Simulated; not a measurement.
Geometry relaxation of Ga33Sb32 (part 1 of 3)

The run: geometry relaxation of Ga33Sb32 (defect cell, 65 atoms in the cell). Method and program: DFT, PBEsol, PAW, plane waves.

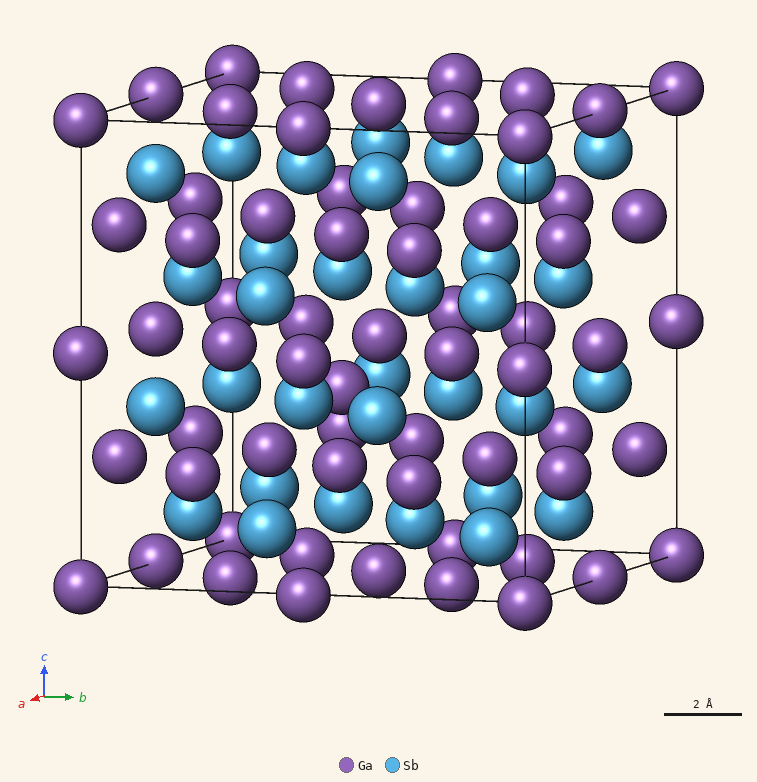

Fig. 1: The structure as given in the input (spheres-only view of the cell of the calculation, seen slightly off an axis). An atom can appear more than once, as a periodic image.

**Input file**
```yaml
crystal:
  lattice:
    - [12.226787, 0.000000, 0.000000]
    - [0.000000, 12.226787, 0.000000]
    - [0.000000, 0.000000, 12.226787]
  atoms:
    - { symbol: Ga, position: [0.002472, 0.000145, 0.998511] }
    - { symbol: Ga, position: [0.001949, 0.999333, 0.499073] }
    - { symbol: Ga, position: [0.001155, 0.500701, 0.998402] }
    - { symbol: Ga, position: [0.999408, 0.500978, 0.499715] }
    - { symbol: Ga, position: [0.500704, 0.998011, 0.002611] }
    - { symbol: Ga, position: [0.500026, 0.997586, 0.499198] }
    - { symbol: Ga, position: [0.499200, 0.499175, 0.998503] }
    - { symbol: Ga, position: [0.500584, 0.501549, 0.502323], spin: 0.091 }
    - { symbol: Ga, position: [0.247222, 0.251608, 0.997638] }
    - { symbol: Ga, position: [0.249548, 0.250441, 0.496925], spin: 0.091 }
    - { symbol: Ga, position: [0.251709, 0.749303, 0.001981] }
    - { symbol: Ga, position: [0.250675, 0.750448, 0.500762] }
    - { symbol: Ga, position: [0.751517, 0.250996, 0.000696] }
    - { symbol: Ga, position: [0.749121, 0.248318, 0.501172] }
    - { symbol: Ga, position: [0.749561, 0.748792, 0.003551] }
    - { symbol: Ga, position: [0.750497, 0.749416, 0.498226] }
    - { symbol: Ga, position: [0.247803, 0.000953, 0.250407] }
    - { symbol: Ga, position: [0.250102, 0.000893, 0.750560] }
    - { symbol: Ga, position: [0.248872, 0.498783, 0.251980], spin: 0.091 }
    - { symbol: Ga, position: [0.249219, 0.500932, 0.749945] }
    - { symbol: Ga, position: [0.752224, 0.002258, 0.251779] }
    - { symbol: Ga, position: [0.751912, 0.001208, 0.748620] }
    - { symbol: Ga, position: [0.751294, 0.497366, 0.250599] }
    - { symbol: Ga, position: [0.748193, 0.500731, 0.745252] }
    - { symbol: Ga, position: [0.999859, 0.251496, 0.248415] }
    - { symbol: Ga, position: [0.999468, 0.250982, 0.749529] }
    - { symbol: Ga, position: [0.996065, 0.747744, 0.248417] }
    - { symbol: Ga, position: [0.998027, 0.749527, 0.745640] }
    - { symbol: Ga, position: [0.498698, 0.252638, 0.249373], spin: 0.091 }
    - { symbol: Ga, position: [0.500658, 0.249948, 0.750256] }
    - { symbol: Ga, position: [0.501953, 0.750366, 0.247516] }
    - { symbol: Ga, position: [0.499163, 0.751256, 0.749659] }
    - { symbol: Ga, position: [0.375358, 0.374239, 0.374539], spin: 0.091 }
    - { symbol: Sb, position: [0.124090, 0.125501, 0.126168] }
    - { symbol: Sb, position: [0.123144, 0.123192, 0.625481] }
    - { symbol: Sb, position: [0.124744, 0.628743, 0.126624] }
    - { symbol: Sb, position: [0.124772, 0.623158, 0.623797] }
    - { symbol: Sb, position: [0.625276, 0.124066, 0.125529] }
    - { symbol: Sb, position: [0.623337, 0.122827, 0.628856] }
    - { symbol: Sb, position: [0.624753, 0.623964, 0.125279] }
    - { symbol: Sb, position: [0.627102, 0.624559, 0.624158] }
    - { symbol: Sb, position: [0.373081, 0.376740, 0.124669], spin: 0.091 }
    - { symbol: Sb, position: [0.375675, 0.375831, 0.624044], spin: 0.091 }
    - { symbol: Sb, position: [0.376833, 0.874172, 0.126687] }
    - { symbol: Sb, position: [0.377543, 0.873232, 0.624756] }
    - { symbol: Sb, position: [0.874328, 0.375441, 0.123007] }
    - { symbol: Sb, position: [0.875613, 0.372259, 0.621719] }
    - { symbol: Sb, position: [0.875279, 0.875703, 0.123226] }
    - { symbol: Sb, position: [0.876927, 0.872274, 0.625476] }
    - { symbol: Sb, position: [0.376214, 0.126437, 0.374609], spin: 0.091 }
    - { symbol: Sb, position: [0.374670, 0.125627, 0.870050] }
    - { symbol: Sb, position: [0.375817, 0.624779, 0.375133], spin: 0.091 }
    - { symbol: Sb, position: [0.375812, 0.625862, 0.876697] }
    - { symbol: Sb, position: [0.876030, 0.125611, 0.376140] }
    - { symbol: Sb, position: [0.875585, 0.125544, 0.876100] }
    - { symbol: Sb, position: [0.874496, 0.623561, 0.374329] }
    - { symbol: Sb, position: [0.873950, 0.626533, 0.876228] }
    - { symbol: Sb, position: [0.122230, 0.375671, 0.375239], spin: 0.091 }
    - { symbol: Sb, position: [0.126274, 0.376262, 0.874041] }
    - { symbol: Sb, position: [0.126056, 0.875323, 0.374387] }
    - { symbol: Sb, position: [0.123018, 0.876399, 0.874225] }
    - { symbol: Sb, position: [0.627981, 0.374514, 0.373044], spin: 0.091 }
    - { symbol: Sb, position: [0.621947, 0.377336, 0.875847] }
    - { symbol: Sb, position: [0.627209, 0.872152, 0.376901] }
    - { symbol: Sb, position: [0.627301, 0.875461, 0.873895] }
  symmetry: { detect: false }
kpoints:
  mp_grid: { grid: [1, 1, 1], shift: [0.25, 0.25, 0.25] }
hamiltonian:
  xc: pbesol
magnetization:
  spin_polarized: true
scf:
  occupations: { method: fermi_dirac, width: 0.01 }
relax:
  f_tol: 0.03
  max_steps: 80
  escape_saddle: false
  adjacent_minimum: "off"
output:
  forces: true
  eigenvalues: true
  populations: true
  write_density: true
  write_potential: true
  elf: true
  volumetric_format: npy
```

Launch command:
```bash
dft run in.yaml --threads 4 --pin off --max-ram 42750MiB --runs-dir r --events-out ev --progress --plain --backend cuda --devices 0, --max-vram 37GiB
```

**Log**
```
Pseudopotentials: kind: paw
Functional definition: PBEsol
  exchange = pbesol_x
  correlation = pbesol_c
Crystal: 65 atoms, lattice volume = 1827.835 Å³
Basis set: ecut = 420 eV, 35729 PW (Γ), exchange–correlation on 180×180×180 points (8 copies of the dense FFT grid, shifted against one another)
Bands: 547, of which v1, the nominal top of the filled ones, is band 455 counted from 1 (454 counted from 0)
Symmetry: 1 space group operations
k-points: 1
Non-local potential: Ga, projectors of the file, l = 0: 2, l = 1: 2, l = 2: 3, l = 3: 1
Non-local potential: Sb, projectors of the file, l = 0: 2, l = 1: 2, l = 2: 2, l = 3: 2
PAW form: soft (Blöchl's): semilocal exchange-correlation on the pseudo side does not see the compensation charge
PAW frozen core: Ga, regenerated for the run's functional, and the local potential with it (the file was generated under x = pbe(κ = 0.804, μ = 0.2195149727645171), c = pbe(β = 0.06672455060314922))
PAW frozen core: Sb, regenerated for the run's functional, and the local potential with it (the file was generated under x = pbe(κ = 0.804, μ = 0.2195149727645171), c = pbe(β = 0.06672455060314922))
PAW one-centre angular grid: Ga, 590 points (default); XC on 64 Gauss nodes
PAW one-centre angular grid: Sb, 590 points (default); XC on 64 Gauss nodes
Initial density: superposition of atomic densities (chi_scale 0.1, normalization cell)
Starting moments: Σ|m| = 1.001 μB on 11 of 65 sites
Initial wavefunctions: pseudopotential atomic-orbital guess
Functional: x = pbesol(κ = 0.804, μ = 0.12345679012345678), c = pbesol(β = 0.046)
iter 1 solved again at ethr=1.27e-3 eV; its pass at ethr=3.10e-3 eV (dr2=1.16e1 eV) is discarded
SCF iter   1: F=—  HF=-328592.666157 eV  |F-HF|=—  |Δ(HF+E_count)|=         —  Δρ=1.36e-2 (↑1.36e-2 ↓1.34e-2)  dr2=1.16e1  dr2_m=1.21e-1  M=0.172 μB ∫|m|=0.198 μB  β_m=0.30  ethr=1.27e-3  ⟨swp⟩=2.0  Hψ=5646  notcnv=0
preconditioner: auto → Kerker (q_TF=auto, 2.428 Å⁻¹)  [metal: Δε(μ)=0.007 eV  Ē_g=13.405 eV  σ=0.010 eV  W_gap=0.17  n_scr=460 (ndim 8)  ℏωp=21.1 eV  f_vac=0.007  D(μ)=48.53/eV (n_scr^D=340)]
spin=Collinear: Kerker preconditioning applied to the charge; magnetization (m = ρ↑ − ρ↓) channel mixes plain (no charge-response kernel on spin).
SCF iter   2: F=—  HF=-328591.595216 eV  |F-HF|=—  |Δ(HF+E_count)|=    1.07e0  Δρ=1.06e-2 (↑1.06e-2 ↓1.06e-2)  dr2=7.39e0  dr2_m=6.04e-2  M=0.166 μB ∫|m|=0.190 μB  β_m=0.30  ethr=1.27e-3  ⟨swp⟩=1.0  Hψ=1094  notcnv=0
SCF iter   3: F=—  HF=-328590.360771 eV  |F-HF|=—  |Δ(HF+E_count)|=    1.23e0  Δρ=3.15e-3 (↑2.41e-3 ↓3.15e-3)  dr2=8.11e-1  dr2_m=3.01e-2  M=0.164 μB ∫|m|=0.185 μB  β_m=0.30  ethr=8.13e-4  ⟨swp⟩=2.0  Hψ=1868  notcnv=0
SCF iter   4: F=—  HF=-328590.182304 eV  |F-HF|=—  |Δ(HF+E_count)|=   1.78e-1  Δρ=1.81e-3 (↑1.74e-3 ↓1.81e-3)  dr2=2.48e-1  dr2_m=1.50e-2  M=0.166 μB ∫|m|=0.187 μB  β_m=0.30  ethr=8.93e-5  ⟨swp⟩=3.0  Hψ=1903  notcnv=0
SCF iter   5: F=—  HF=-328590.192448 eV  |F-HF|=—  |Δ(HF+E_count)|=   1.01e-2  Δρ=1.34e-3 (↑1.34e-3 ↓1.27e-3)  dr2=1.03e-1  dr2_m=7.45e-3  M=0.170 μB ∫|m|=0.190 μB  β_m=0.30  ethr=2.72e-5  ⟨swp⟩=4.5  Hψ=1308  notcnv=0
SCF iter   6: F=—  HF=-328590.216059 eV  |F-HF|=—  |Δ(HF+E_count)|=   2.36e-2  Δρ=7.40e-4 (↑7.40e-4 ↓5.91e-4)  dr2=1.22e-2  dr2_m=3.71e-3  M=0.175 μB ∫|m|=0.195 μB  β_m=0.30  ethr=1.13e-5  ⟨swp⟩=7.0  Hψ=2341  notcnv=0  defer=2
SCF iter   7: F=—  HF=-328590.207471 eV  |F-HF|=—  |Δ(HF+E_count)|=   8.59e-3  Δρ=3.80e-4 (↑3.80e-4 ↓3.53e-4)  dr2=1.27e-3  dr2_m=1.85e-3  M=0.181 μB ∫|m|=0.202 μB  β_m=0.30  ethr=1.35e-6  ⟨swp⟩=7.0  Hψ=2200  notcnv=0
Mixer restart at iter 7: flushing history
spin-set hold released at iteration 7 (site moments contracting): the magnetisation degrees of freedom join the quasi-Newton model from the next iteration; the mixer history was flushed
SCF iter   8: F=—  HF=-328590.208320 eV  |F-HF|=—  |Δ(HF+E_count)|=   8.48e-4  Δρ=2.82e-4 (↑2.82e-4 ↓2.49e-4)  dr2=9.85e-4  dr2_m=9.24e-4  M=0.188 μB ∫|m|=0.209 μB  β_m=0.65  ethr=1.40e-7  ⟨swp⟩=1.0  Hψ=1094  notcnv=0
SCF iter   9: F=—  HF=-328590.209730 eV  |F-HF|=—  |Δ(HF+E_count)|=   1.41e-3  Δρ=3.74e-5 (↑3.57e-5 ↓3.74e-5)  dr2=2.00e-4  dr2_m=5.25e-6  M=0.222 μB ∫|m|=0.249 μB  β_m=0.60  ethr=1.08e-7  ⟨swp⟩=2.0  Hψ=1519  notcnv=0
SCF iter  10: F=—  HF=-328590.209776 eV  |F-HF|=—  |Δ(HF+E_count)|=   4.55e-5  Δρ=3.19e-5 (↑3.19e-5 ↓2.76e-5)  dr2=1.26e-4  dr2_m=6.25e-6  M=0.239 μB ∫|m|=0.269 μB  β_m=0.80  ethr=2.20e-8  ⟨swp⟩=2.0  Hψ=1684  notcnv=0
SCF iter  11: F=—  HF=-328590.209891 eV  |F-HF|=—  |Δ(HF+E_count)|=   1.15e-4  Δρ=2.32e-5 (↑2.32e-5 ↓2.25e-5)  dr2=3.17e-5  dr2_m=7.30e-6  M=0.295 μB ∫|m|=0.332 μB  β_m=0.90  ethr=1.38e-8  ⟨swp⟩=2.0  Hψ=1518  notcnv=0
SCF iter  12: F=—  HF=-328590.209977 eV  |F-HF|=—  |Δ(HF+E_count)|=   8.58e-5  Δρ=2.38e-5 (↑2.38e-5 ↓2.34e-5)  dr2=3.01e-6  dr2_m=9.11e-6  M=0.376 μB ∫|m|=0.424 μB  β_m=0.95  ethr=2.48e-9  ⟨swp⟩=14.0  Hψ=10765  notcnv=0
SCF iter  13: F=—  HF=-328590.210036 eV  |F-HF|=—  |Δ(HF+E_count)|=   5.91e-5  Δρ=2.38e-5 (↑2.38e-5 ↓2.33e-5)  dr2=9.48e-7  dr2_m=9.20e-6  M=0.428 μB ∫|m|=0.484 μB  β_m=0.97  ethr=3.31e-10  ⟨swp⟩=12.0  Hψ=9946  notcnv=0
SCF iter  14: F=—  HF=-328590.210099 eV  |F-HF|=—  |Δ(HF+E_count)|=   6.36e-5  Δρ=2.24e-5 (↑2.19e-5 ↓2.24e-5)  dr2=4.48e-7  dr2_m=8.10e-6  M=0.482 μB ∫|m|=0.547 μB  β_m=0.99  ethr=1.04e-10  ⟨swp⟩=12.0  Hψ=10208  notcnv=0
SCF iter  15: F=—  HF=-328590.210182 eV  |F-HF|=—  |Δ(HF+E_count)|=   8.28e-5  Δρ=1.68e-5 (↑1.62e-5 ↓1.68e-5)  dr2=3.59e-7  dr2_m=4.44e-6  M=0.559 μB ∫|m|=0.637 μB  β_m=0.49  ethr=4.93e-11  ⟨swp⟩=12.0  Hψ=10466  notcnv=0
SCF iter  16: F=—  HF=-328590.210231 eV  |F-HF|=—  |Δ(HF+E_count)|=   4.90e-5  Δρ=6.96e-6 (↑6.58e-6 ↓6.96e-6)  dr2=3.46e-7  dr2_m=7.33e-7  M=0.626 μB ∫|m|=0.717 μB  β_m=0.91  ethr=3.94e-11  ⟨swp⟩=12.0  Hψ=10282  notcnv=0
SCF iter  17: F=-328590.210238 eV  HF=-328590.210238 eV  |F-HF|=1.18e-7  |Δ(HF+E_count)|=   6.90e-6  Δρ=2.59e-6 (↑2.59e-6 ↓2.39e-6)  dr2=1.63e-7  dr2_m=1.00e-7  M=0.648 μB ∫|m|=0.743 μB  ethr=3.81e-11  ⟨swp⟩=11.0  Hψ=9945  notcnv=0
SCF 1 converged in 17 iterations: F = -328590.210238 eV  dr2 = 1.63e-7
  greatest PAW one-centre occupation: 0.996 electrons in one spin orbital (limit 2), on the Sb atom at site 57 (counted from 0), in its partial waves of l = 2
relax step   1: F+E_penalty+E_count = -328590.21023819 eV  Δ(F+E_penalty+E_count) = +0.000e0 eV  max|allowed force component| = 7.228e-1 eV/Å  Δτ_max = 0.0000 Å  (17 SCF iters, dr2 threshold 2.25e-5 eV, accepted)
Initial density: handed on by an earlier stage of this run
Starting moments: Σ|m| = 1.001 μB on 11 of 65 sites; this step starts from the density that it was given
Initial wavefunctions: those handed on with the density
preconditioner: auto → Resta (q_TF=auto, 2.428 Å⁻¹)  ε∞=3.4  [insulator: Δε(μ)=0.029 eV  Ē_g=13.695 eV  σ=0.010 eV  W_gap=0.62  n_scr=460 (ndim 8)  ℏωp=21.1 eV  f_vac=0.072  D(μ)=30.66/eV (n_scr^D=170)  ε∞_Penn≈3.4]
spin=Collinear: Resta preconditioning applied to the charge; magnetization (m = ρ↑ − ρ↓) channel mixes plain (no charge-response kernel on spin).
relax step   2: F+E_penalty+E_count = -328590.26076851 eV  Δ(F+E_penalty+E_count) = -5.053e-2 eV  max|allowed force component| = 9.295e-1 eV/Å  Δτ_max = 0.1825 Å  (6 SCF iters, dr2 threshold 3.27e-5 eV, accepted)
preconditioner: auto → Resta (q_TF=auto, 2.428 Å⁻¹)  ε∞=3.4  [insulator: Δε(μ)=0.027 eV  Ē_g=13.696 eV  σ=0.010 eV  W_gap=0.60  n_scr=460 (ndim 8)  ℏωp=21.1 eV  f_vac=0.073  D(μ)=32.27/eV (n_scr^D=178)  ε∞_Penn≈3.4]
spin=Collinear: Resta preconditioning applied to the charge; magnetization (m = ρ↑ − ρ↓) channel mixes plain (no charge-response kernel on spin).
relax step   3: F+E_penalty+E_count = -328590.72627839 eV  Δ(F+E_penalty+E_count) = -4.655e-1 eV  max|allowed force component| = 9.308e-2 eV/Å  Δτ_max = 0.1221 Å  (5 SCF iters, dr2 threshold 5.40e-5 eV, accepted)
preconditioner: auto → Resta (q_TF=auto, 2.428 Å⁻¹)  ε∞=3.4  [insulator: Δε(μ)=0.028 eV  Ē_g=13.694 eV  σ=0.010 eV  W_gap=0.60  n_scr=460 (ndim 8)  ℏωp=21.1 eV  f_vac=0.073  D(μ)=32.09/eV (n_scr^D=178)  ε∞_Penn≈3.4]
spin=Collinear: Resta preconditioning applied to the charge; magnetization (m = ρ↑ − ρ↓) channel mixes plain (no charge-response kernel on spin).
SCF iter   4: F=—  HF=-328590.720240 eV  |F-HF|=—  |Δ(HF+E_count)|=   3.29e-3  Δρ=9.76e-6 (↑9.76e-6 ↓8.94e-6)  dr2=7.53e-6  dr2_m=1.37e-7  M=0.601 μB ∫|m|=0.694 μB  β_m=0.68  ethr=1.85e-8  ⟨swp⟩=2.0  Hψ=1508  notcnv=0  defer=176
SCF iter   5: F=—  HF=-328590.726317 eV  |F-HF|=—  |Δ(HF+E_count)|=   6.08e-3  Δρ=3.72e-6 (↑3.72e-6 ↓3.55e-6)  dr2=1.14e-6  dr2_m=3.24e-8  M=0.602 μB ∫|m|=0.695 μB  β_m=0.73  ethr=8.28e-10  ⟨swp⟩=2.0  Hψ=1508  notcnv=0  defer=176
SCF iter   6: F=—  HF=-328590.726317 eV  |F-HF|=—  |Δ(HF+E_count)|=   3.07e-7  Δρ=1.22e-6 (↑1.20e-6 ↓1.22e-6)  dr2=1.45e-7  dr2_m=4.99e-9  M=0.603 μB ∫|m|=0.696 μB  β_m=0.74  ethr=1.25e-10  ⟨swp⟩=2.0  Hψ=1508  notcnv=0  defer=176
iter 7 did not close the SCF: its close was put off for a magnetic moment that had not settled (scf_convergence_deferred on its scf_iter line)
SCF iter   7: F=-328590.726317 eV  HF=-328590.726317 eV  |F-HF|=6.64e-9  |Δ(HF+E_count)|=   4.90e-8  Δρ=6.56e-7 (↑6.56e-7 ↓6.04e-7)  dr2=3.40e-8  dr2_m=2.86e-9  M=0.603 μB ∫|m|=0.697 μB  β_m=0.75  ethr=1.10e-11  ⟨swp⟩=14.5  Hψ=7976  notcnv=0
iter 8 did not close the SCF: its close was put off for a magnetic moment that had not settled (scf_convergence_deferred on its scf_iter line)
SCF iter   8: F=-328590.726317 eV  HF=-328590.726317 eV  |F-HF|=4.66e-9  |Δ(HF+E_count)|=   1.86e-8  Δρ=3.90e-7 (↑3.90e-7 ↓3.54e-7)  dr2=3.38e-9  dr2_m=1.85e-9  M=0.604 μB ∫|m|=0.697 μB  β_m=0.85  ethr=3.73e-12  ⟨swp⟩=5.0  Hψ=5599  notcnv=0
iter 9 did not close the SCF: its close was put off for a magnetic moment that had not settled (scf_convergence_deferred on its scf_iter line)
SCF iter   9: F=-328590.726317 eV  HF=-328590.726317 eV  |F-HF|=1.05e-9  |Δ(HF+E_count)|=   1.14e-8  Δρ=2.64e-7 (↑2.64e-7 ↓2.60e-7)  dr2=1.02e-9  dr2_m=1.04e-9  M=0.604 μB ∫|m|=0.698 μB  β_m=0.93  ethr=1.00e-12  ⟨swp⟩=5.0  Hψ=5564  notcnv=0
SCF iter  10: F=-328590.726317 eV  HF=-328590.726317 eV  |F-HF|=1.16e-10  |Δ(HF+E_count)|=   5.06e-9  Δρ=2.03e-7 (↑1.96e-7 ↓2.03e-7)  dr2=8.99e-10  dr2_m=5.80e-10  M=0.604 μB ∫|m|=0.698 μB  ethr=1.00e-12  ⟨swp⟩=5.0  Hψ=5544  notcnv=0
SCF 4 converged in 10 iterations: F = -328590.726317 eV  dr2 = 8.99e-10
relax step   4: F+E_penalty+E_count = -328590.72631695 eV  Δ(F+E_penalty+E_count) = -3.855e-5 eV  max|allowed force component| = 1.037e-1 eV/Å  Δτ_max = 0.0615 Å  (10 SCF iters, accepted)
SCF iter   1: F=—  HF=-328590.728503 eV  |F-HF|=—  |Δ(HF+E_count)|=         —  Δρ=2.29e-4 (↑2.15e-4 ↓2.29e-4)  dr2=1.44e-3  dr2_m=3.73e-4  M=0.604 μB ∫|m|=0.697 μB  β_m=0.30  ethr=1.50e-6  ⟨swp⟩=4.0  Hψ=2395  notcnv=0  defer=176
preconditioner: auto → Resta (q_TF=auto, 2.428 Å⁻¹)  ε∞=3.4  [insulator: Δε(μ)=0.028 eV  Ē_g=13.692 eV  σ=0.010 eV  W_gap=0.60  n_scr=460 (ndim 8)  ℏωp=21.1 eV  f_vac=0.073  D(μ)=31.75/eV (n_scr^D=170)  ε∞_Penn≈3.4]
spin=Collinear: Resta preconditioning applied to the charge; magnetization (m = ρ↑ − ρ↓) channel mixes plain (no charge-response kernel on spin).
SCF iter   2: F=—  HF=-328590.728645 eV  |F-HF|=—  |Δ(HF+E_count)|=   1.42e-4  Δρ=1.64e-4 (↑1.52e-4 ↓1.64e-4)  dr2=6.75e-4  dr2_m=1.85e-4  M=0.604 μB ∫|m|=0.697 μB  β_m=0.64  ethr=1.59e-7  ⟨swp⟩=1.5  Hψ=1263  notcnv=0  defer=176
SCF iter   3: F=—  HF=-328590.728921 eV  |F-HF|=—  |Δ(HF+E_count)|=   2.75e-4  Δρ=1.92e-5 (↑1.81e-5 ↓1.92e-5)  dr2=7.58e-5  dr2_m=8.32e-7  M=0.605 μB ∫|m|=0.698 μB  β_m=0.61  ethr=7.42e-8  ⟨swp⟩=2.0  Hψ=1508  notcnv=0  defer=176
SCF iter   4: F=—  HF=-328590.734652 eV  |F-HF|=—  |Δ(HF+E_count)|=   5.73e-3  Δρ=6.76e-6 (↑6.76e-6 ↓6.16e-6)  dr2=3.92e-6  dr2_m=5.24e-8  M=0.605 μB ∫|m|=0.698 μB  β_m=0.69  ethr=8.34e-9  ⟨swp⟩=2.0  Hψ=1508  notcnv=0  defer=176
SCF iter   5: F=—  HF=-328590.734652 eV  |F-HF|=—  |Δ(HF+E_count)|=   2.58e-7  Δρ=2.54e-6 (↑2.54e-6 ↓2.28e-6)  dr2=5.09e-7  dr2_m=1.23e-8  M=0.605 μB ∫|m|=0.698 μB  β_m=0.73  ethr=4.32e-10  ⟨swp⟩=2.0  Hψ=1508  notcnv=0  defer=176
SCF iter   6: F=-328590.734652 eV  HF=-328590.734652 eV  |F-HF|=2.72e-8  |Δ(HF+E_count)|=   9.34e-8  Δρ=8.57e-7 (↑8.57e-7 ↓8.44e-7)  dr2=5.80e-8  dr2_m=8.28e-10  M=0.605 μB ∫|m|=0.698 μB  ethr=1.10e-11  ⟨swp⟩=16.0  Hψ=8867  notcnv=0
SCF 5 converged in 6 iterations: F = -328590.734652 eV  dr2 = 5.80e-8
  greatest PAW one-centre occupation: 0.996 electrons in one spin orbital (limit 2), on the Sb atom at site 41 (counted from 0), in its partial waves of l = 2
relax step   5: F+E_penalty+E_count = -328590.73465219 eV  Δ(F+E_penalty+E_count) = -8.335e-3 eV  max|allowed force component| = 2.077e-2 eV/Å  Δτ_max = 0.0451 Å  (6 SCF iters, accepted)
```

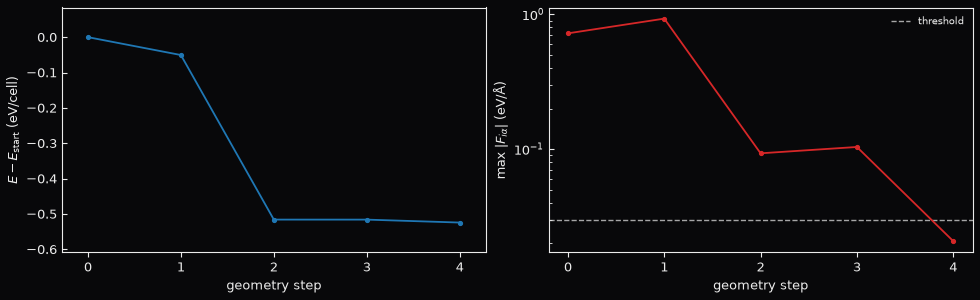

Fig. 2: Progress of the relaxation, step by step (the first geometry is step 0 here and step 1 in the log).

Time and hardware: the PBEsol relaxation behind this (65 atoms in its input) took 41 s on one NVIDIA H100 GPU, with 4 threads of AMD EPYC 7R13. The host was shared with other jobs. The program was a development build.
